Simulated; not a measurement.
Geometry relaxation, with input and output: Lu3GeO (part 1 of 2)

The run: geometry relaxation of Lu3GeO (5 atoms in the cell). Method and program: DFT with LDA, PAW plane waves, spin–orbit coupling, Ueff = 1.91 eV on Lu f.

The structure is a generated one, with these elements put on the sites of a known structure type; it need not be a known phase. Figures and captions count atoms from 1; the log counts them from 0 in places.

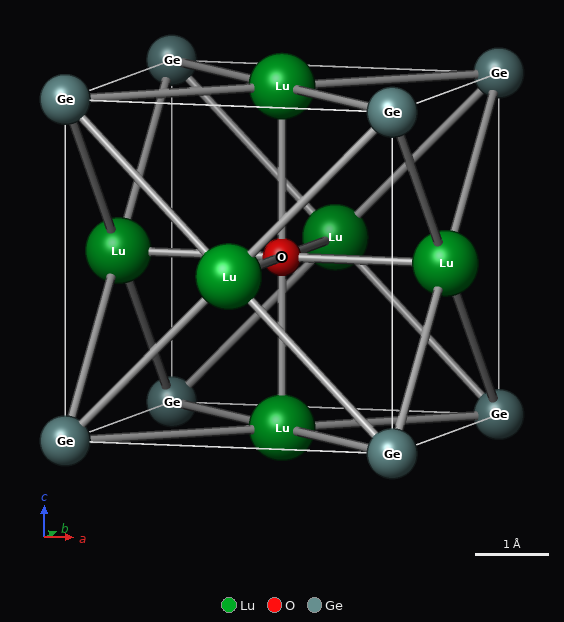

The starting structure (ball-and-stick view of the cell of the calculation, seen slightly off an axis).

### Input
```yaml
crystal:
  lattice:
    - [4.718142, 0.0, 0.0]
    - [0.0, 4.718142, 0.0]
    - [0.0, 0.0, 4.718142]
  atoms:
    - { symbol: Lu, position: [0.5, 0.5, 0.0] }
    - { symbol: Lu, position: [0.0, 0.5, 0.5] }
    - { symbol: Lu, position: [0.5, 0.0, 0.5] }
    - { symbol: O, position: [0.5, 0.5, 0.5] }
    - { symbol: Ge, position: [0.0, 0.0, 0.0] }
kpoints:
  mp_grid: { grid: [5, 5, 5], shift: [0, 0, 0] }
magnetization:
  noncollinear: true
  spin_orbit: true
scf:
  occupations: { method: cold, width: 0.0108 }
  lower_state_search: "off"
hamiltonian:
  pseudopotentials: { kind: paw_fr }
  xc: lda
  hubbard:
    projectors: all-electron-ortho-atomic
    sites: [{ species: Lu, l: f, u_eff: 1.91 }]
basis:
  ecutwfc: 420
  fft_grid_basis: typed
relax:
  max_steps: 80
output:
  forces: true
  stress: true
  eigenvalues: true
  bader: true
  populations: true
  elf: true
  write_potential: true
  volumetric_format: npy
  dos:
    e_range: [-12, 8]
    de: 0.05
    projected: { site_lists: { Ge: [Ge], Lu: [Lu], O: [O] } }
    method: { smearing: { sigma: 0.1, scheme: gaussian } }
checkpoint:
  read: saved_state
```

Machine: 2 threads of Arm Neoverse V1, 24 GiB of memory available, shared host.

Launched with:
```bash
dft run input.yaml --threads 2 --pin off --max-ram 3584MiB --backend cpu --events-out ev --progress --plain --runs-dir out
```

### The program's output
```
Warning: output.stress: scf.convergence.dr2_threshold = 1e-7 eV (the SCF's general default) is looser than the 5e-10 eV advised for a printed stress (1e-10 eV for each atom of the cell: 5). What an SCF threshold leaves in a stress goes as its square root, and in the free energy as the threshold itself, and one threshold admits the most on a small cell: of the crystals measured, under no hybrid functional and no lock of the moments, on runs that ended without the residual-converged pass, on stresses that held no estimate of that error, the worst erred by over 100 MPa in a component at 1e-7 eV an atom and by under 5 at 1e-10. Every solve of this run answers to scf.convergence.dr2_threshold, and the tensor of one is reported: a single SCF on the reported geometry and on this run's grids (its basis.xc_grid and basis.ecutrho_ratio typed), with scf.convergence.dr2_threshold at 5e-10 eV or tighter, prints it and tightens no other solve. Else set scf.convergence.dr2_threshold to 5e-10 eV or tighter. The threshold is an SCF's pass mark: one that does not reach it within its budget of iterations ends unconverged, or closes short of it on a stop that the run arms, and scf.convergence.dr2_threshold's page says what that costs each kind of run
Lu: projections on atomic orbitals take those of the free atom [Kr 4d10] 4f14 5s2 5p6 5d1 6s2, of charge +0.00 (hamiltonian.pseudopotentials.projection_atoms); the dataset's partial waves leave at most 6.8e-7 of an orbital's norm unspanned inside its sphere
O: projections on atomic orbitals take those of the free atom [He] 2s2 2p4, of charge +0.00 (hamiltonian.pseudopotentials.projection_atoms); the dataset's partial waves leave at most 1.5e-11 of an orbital's norm unspanned inside its sphere
Ge: projections on atomic orbitals take those of the free atom [Ar] 3d10 4s2 4p2, of charge +0.00 (hamiltonian.pseudopotentials.projection_atoms); the dataset's partial waves leave at most 2.0e-9 of an orbital's norm unspanned inside its sphere
Engine: dft, aarch64-unknown-linux-gnu
Pseudopotentials: kind: paw_fr
Pseudopotential: Lu, paw_fr, valence charge 25, recommended cutoff 420 eV (normal), Lu.paw#standard-fr
Pseudopotential: O, paw_fr, valence charge 6, recommended cutoff 420 eV (normal), O.paw#standard-fr
Pseudopotential: Ge, paw_fr, valence charge 14, recommended cutoff 420 eV (normal), Ge.paw#standard-fr
Functional definition: SPW92
  exchange = slater_x
  correlation = pw_c
non-collinear run that drives no moment, with spin-orbit: no starting moment large enough to seed its density (crystal.atoms[].spin), no starting occupations that ask for one, no magnetisation constraint and no magnetic field, so the semilocal B_xc is pinned to zero
Crystal: 5 atoms, lattice volume = 105.030 Å³
Basis set: ecut = 420 eV, 2103 PW (Γ)
Bands: 114, of which v1, the nominal top of the filled ones, is band 95 counted from 1 (94 counted from 0)
Symmetry: 48 space group operations + 48 with time reversal
Magnetic group: BNS 221.93 (UNI 1595), of the structure as read, at distance tolerance 4.7e-5 Å
k-points: 10 of 125
Projection manifold: j_resolved (fully-relativistic pseudo-atomic orbitals)
Non-local potential: Lu, projectors of the file, l = 0: 3, l = 1: 4, l = 2: 4, l = 3: 6
Non-local potential: O, projectors of the file, l = 0: 2, l = 1: 4, l = 2: 2
Non-local potential: Ge, projectors of the file, l = 0: 2, l = 1: 4, l = 2: 6, l = 3: 2
PAW form: soft (Blöchl's): semilocal exchange-correlation on the pseudo side does not see the compensation charge
PAW frozen core: Lu, regenerated for the run's functional, and the local potential with it (the file was generated under x = pbe(κ = 0.804, μ = 0.2195149727645171), c = pbe(β = 0.06672455060314922))
PAW frozen core: O, regenerated for the run's functional, and the local potential with it (the file was generated under x = pbe(κ = 0.804, μ = 0.2195149727645171), c = pbe(β = 0.06672455060314922))
PAW frozen core: Ge, regenerated for the run's functional, and the local potential with it (the file was generated under x = pbe(κ = 0.804, μ = 0.2195149727645171), c = pbe(β = 0.06672455060314922))
PAW one-centre angular grid: Lu, 590 points (default); XC on 64 Gauss nodes
PAW one-centre angular grid: O, 110 points (default); XC on 64 Gauss nodes
PAW one-centre angular grid: Ge, 590 points (default); XC on 64 Gauss nodes
Initial density: read from a saved state, or passed on in memory by an earlier SCF of this step, an earlier step, the calling program or the single point that the run made first
Initial wavefunctions: pseudopotential atomic-orbital guess
Functional: x = slater, c = lda
iter 1 solved again at ethr=2.39e-5 eV; its pass at ethr=3.10e-3 eV (dr2=2.27e-2 eV) is discarded
SCF iter   1: F=—  HF=-48302.938938 eV  |F-HF|=—  |Δ(HF+E_count)|=         —  Δρ=4.99e-3  dr2=2.27e-2  dr2_m=0.00e0 (ungated)  ethr=2.39e-5  |M|=0.00e0 ∫|m|=0.00e0 μB  |m|>n=0.0e0 m-floor=0.0e0 τ_xc=0.0e0  β_m=0.30  ⟨swp⟩=4.1  Hψ=8818  notcnv=0
preconditioner: auto → Resta (q_TF=auto, 2.683 Å⁻¹)  ε∞=6.3  [insulator: Δε(μ)=0.049 eV  Ē_g=14.910 eV  σ=0.011 eV  W_gap=0.85  n_scr=32 (ndim 8)  ℏωp=34.2 eV  f_vac=0.000  D(μ)=13.24/eV (n_scr^D=178)  ε∞_Penn≈6.3]
spin=Noncollinear: Resta preconditioning applied to the charge; magnetization (m_x, m_y, m_z) channels mix plain (no charge-response kernel on spin).
SCF iter   2: F=—  HF=-48302.931667 eV  |F-HF|=—  |Δ(HF+E_count)|=   7.27e-3  S|Δr|=    0.00e0  Δρ=3.16e-3  dr2=1.05e-2  dr2_m=0.00e0 (ungated)  ethr=2.39e-5  |M|=0.00e0 ∫|m|=0.00e0 μB  |m|>n=0.0e0 m-floor=0.0e0 τ_xc=0.0e0  β_m=0.35  ⟨swp⟩=4.0  Hψ=2812  notcnv=0
SCF iter   3: F=—  HF=-48302.930285 eV  |F-HF|=—  |Δ(HF+E_count)|=   1.38e-3  S|Δr|=    0.00e0  Δρ=1.85e-3  dr2=3.56e-3  dr2_m=0.00e0 (ungated)  ethr=1.10e-5  |M|=0.00e0 ∫|m|=0.00e0 μB  |m|>n=0.0e0 m-floor=0.0e0 τ_xc=0.0e0  β_m=0.46  ⟨swp⟩=2.6  Hψ=1440  notcnv=0
SCF iter   4: F=—  HF=-48302.929576 eV  |F-HF|=—  |Δ(HF+E_count)|=   7.09e-4  S|Δr|=    0.00e0  Δρ=4.35e-4  dr2=4.00e-4  dr2_m=0.00e0 (ungated)  ethr=3.75e-6  |M|=0.00e0 ∫|m|=0.00e0 μB  |m|>n=0.0e0 m-floor=0.0e0 τ_xc=0.0e0  β_m=0.55  ⟨swp⟩=3.2  Hψ=2249  notcnv=0
SCF iter   5: F=—  HF=-48302.929398 eV  |F-HF|=—  |Δ(HF+E_count)|=   1.78e-4  S|Δr|=    0.00e0  Δρ=3.84e-4  dr2=2.87e-4  dr2_m=0.00e0 (ungated)  ethr=4.21e-7  |M|=0.00e0 ∫|m|=0.00e0 μB  |m|>n=0.0e0 m-floor=0.0e0 τ_xc=0.0e0  β_m=0.77  ⟨swp⟩=2.1  Hψ=2072  notcnv=0
SCF iter   6: F=—  HF=-48302.929294 eV  |F-HF|=—  |Δ(HF+E_count)|=   1.05e-4  S|Δr|=    0.00e0  Δρ=1.35e-4  dr2=1.47e-5  dr2_m=0.00e0 (ungated)  ethr=3.02e-7  |M|=0.00e0 ∫|m|=0.00e0 μB  |m|>n=0.0e0 m-floor=0.0e0 τ_xc=0.0e0  β_m=0.84  ⟨swp⟩=2.0  Hψ=1500  notcnv=0
SCF iter   7: F=—  HF=-48302.929510 eV  |F-HF|=—  |Δ(HF+E_count)|=   2.17e-4  S|Δr|=    0.00e0  Δρ=7.08e-5  dr2=4.46e-6  dr2_m=0.00e0 (ungated)  ethr=1.55e-8  |M|=0.00e0 ∫|m|=0.00e0 μB  |m|>n=0.0e0 m-floor=0.0e0 τ_xc=0.0e0  β_m=0.85  ⟨swp⟩=2.5  Hψ=2247  notcnv=0
SCF iter   8: F=—  HF=-48302.929509 eV  |F-HF|=—  |Δ(HF+E_count)|=   8.77e-7  S|Δr|=    0.00e0  Δρ=3.26e-5  dr2=1.20e-6  dr2_m=0.00e0 (ungated)  ethr=4.70e-9  |M|=0.00e0 ∫|m|=0.00e0 μB  |m|>n=0.0e0 m-floor=0.0e0 τ_xc=0.0e0  β_m=0.77  ⟨swp⟩=2.4  Hψ=1958  notcnv=0
SCF iter   9: F=—  HF=-48302.929509 eV  |F-HF|=—  |Δ(HF+E_count)|=   2.25e-7  S|Δr|=    0.00e0  Δρ=1.09e-5  dr2=1.82e-7  dr2_m=0.00e0 (ungated)  ethr=1.27e-9  |M|=0.00e0 ∫|m|=0.00e0 μB  |m|>n=0.0e0 m-floor=0.0e0 τ_xc=0.0e0  β_m=0.77  ⟨swp⟩=2.2  Hψ=1940  notcnv=0
SCF iter  10: F=-48302.929509 eV  HF=-48302.929509 eV  |F-HF|=4.62e-8  |Δ(HF+E_count)|=   2.74e-8  S|Δr|=    0.00e0  Δρ=5.45e-6  dr2=6.01e-8  dr2_m=0.00e0 (ungated)  ethr=1.05e-10  |M|=0.00e0 ∫|m|=0.00e0 μB  |m|>n=0.0e0 m-floor=0.0e0 τ_xc=0.0e0  ⟨swp⟩=12.8  Hψ=11561  notcnv=0
SCF 1 converged in 10 iterations: F = -48302.929509 eV  dr2 = 6.01e-8
  greatest PAW one-centre occupation: 0.998 electrons in one spin orbital (limit 2), on the Lu atom at site 2 (counted from 0), in its partial waves of l = 0
relax step   1: F+E_penalty+E_count = -48302.92950917 eV  Δ(F+E_penalty+E_count) = +0.000e0 eV  max|allowed force component| = 1.784e-27 eV/Å  Δτ_max = 0.0000 Å  (10 SCF iters, accepted)
```

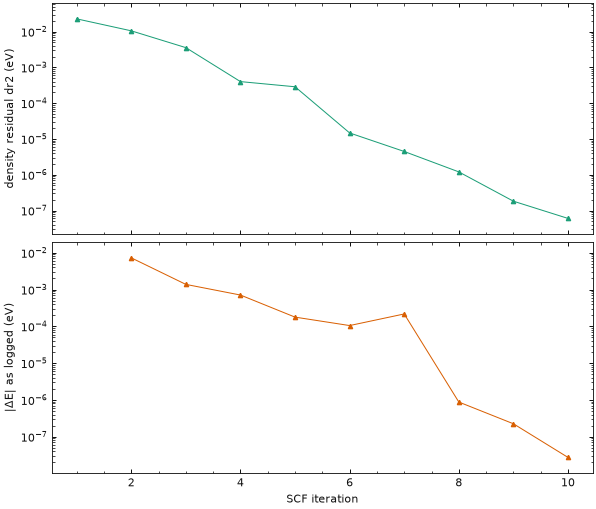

Convergence of the self-consistent field: density residual dr2 and size of the energy change against the SCF iteration. The residual falls at every step.

```
SCF converged after 10 iterations
Stability not checked: this state was not tested for a lower state beside it, because cold or Methfessel-Paxton smearing, or corrected tetrahedra, fill the levels in a way that the test cannot read (fill_not_monotonic; see scf.lower_state_search)
Magnetization: |M| = 0.0000 μB,  M = (+0.0000, +0.0000, +0.0000) μB
Absolute magnetization: 0.0000 μB (∫|m|)
  site 0: m = (+0.0000, +0.0000, +0.0000) μB, |m| = 0.0000 μB  (R = 0.97 Å)
  site 1: m = (+0.0000, +0.0000, +0.0000) μB, |m| = 0.0000 μB  (R = 0.97 Å)
  site 2: m = (+0.0000, +0.0000, +0.0000) μB, |m| = 0.0000 μB  (R = 0.97 Å)
  site 3: m = (+0.0000, +0.0000, +0.0000) μB, |m| = 0.0000 μB  (R = 0.97 Å)
  site 4: m = (+0.0000, +0.0000, +0.0000) μB, |m| = 0.0000 μB  (R = 1.38 Å)
Free energy (F): -48302.929509 eV
Harris-Foulkes:  -48302.929509 eV  (|F-HF|=4.62e-8)
Internal energy: -48302.930145 eV  (E = F + TS)
E sigma→0 (E₀):  -48302.929721 eV
Entropy (-TS):   0.000636 eV (0.127 meV/atom)
Fermi energy:    14.241622 eV
--- Per-component energies (eV) ---
  E_band       = -105.418926
  E_kinetic    = 1543.269367
  E_local      = -22580.351454  (includes V_loc(G=0)·N_el)
  E_nonlocal   = 2232.914277
  E_hartree    = 9495.090322
  E_xc         = -795.435949
  E_vxc        = -930.490641  (∫ρ·V_xc dr)
  E_hubbard    = 0.031199  (on-site DFT+U / exact-exchange correction)
  E_vhub       = -40.016376  (the Hubbard potential's part of the band-sum identity)
  E_paw        = -23547.278492  (= ΣΔE_a)
  E_vpaw       = 679.051532  (= ΣTr[D̂ρ^β])
  E_aug_tail   = 0.002963  (compensation charges beyond the density's cutoff)
  E_ewald      = -14660.157480
  E_core_change = 8.985102  (= ΣΔE_core)
  E_smearing   = 0.000636  (= −TS)
  E_closure    = -0.000000  (closes the sum)
  Σ components = -48302.929509   (vs F -48302.929509, Δ=0.00e0)
--- Hubbard shell moments (per corrected site; Tr N, ν in electrons; μ in μ_B) ---
  shell 0: Tr N=13.9891  μ_S=(+0.0000, -0.0000, -0.0000)  μ_L=(+0.0000, +0.0000, +0.0000)  μ=(+0.0000, +0.0000, -0.0000)  ν=0.0006 (axis n/a)
  shell 1: Tr N=13.9891  μ_S=(-0.0000, -0.0000, +0.0000)  μ_L=(+0.0000, +0.0000, -0.0000)  μ=(+0.0000, +0.0000, -0.0000)  ν=0.0006 (axis n/a)
  shell 2: Tr N=13.9891  μ_S=(+0.0000, -0.0000, +0.0000)  μ_L=(-0.0000, +0.0000, -0.0000)  μ=(-0.0000, +0.0000, +0.0000)  ν=0.0006 (axis n/a)
--- Forces (eV/Å), atoms counted from 1 ---
  atom   1  Lu     0.00000000     0.00000000     0.00000000
  atom   2  Lu     0.00000000     0.00000000     0.00000000
  atom   3  Lu    -0.00000000    -0.00000000    -0.00000000
  atom   4  O      0.00000000    -0.00000000     0.00000000
  atom   5  Ge    -0.00000000     0.00000000     0.00000000
  max |Σ_I F_I| component: 1.85e-27 eV/Å
--- Stress (GPa, compression-positive) ---
      -12.469526       0.000000       0.000000
        0.000000     -12.469526       0.000000
        0.000000       0.000000     -12.469526
  P = ⅓ Tr σ = -12.4695 GPa (-124.695 kbar)
--- Band table (eV; the first three rows and the last of 10) ---
```

Timing: the run behind this (5 atoms in its input) took 63 s (wall time) on 2 threads of Arm Neoverse V1. The machine was shared with other jobs. The program was a development build.
